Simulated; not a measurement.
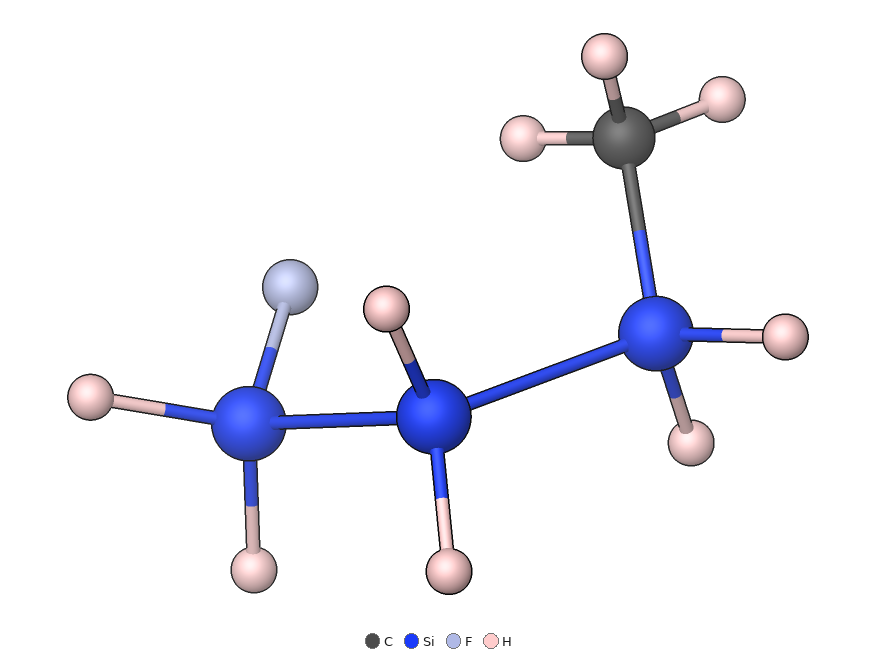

Computed geometry: PBE-D4/def2-SVP optimisation. No frequency run is at hand to confirm it as a minimum. Properties computed with RKS PBE-D4/def2-SVP.

**What is the dispersion correction?**

−32.8 kJ/mol.

**Estimate the dipole moment.**

0.60 D.

The run behind this (14 atoms in its input) needed 45 s on 2 threads of AMD EPYC 7R13. The host was shared with other jobs. The program was a development build.
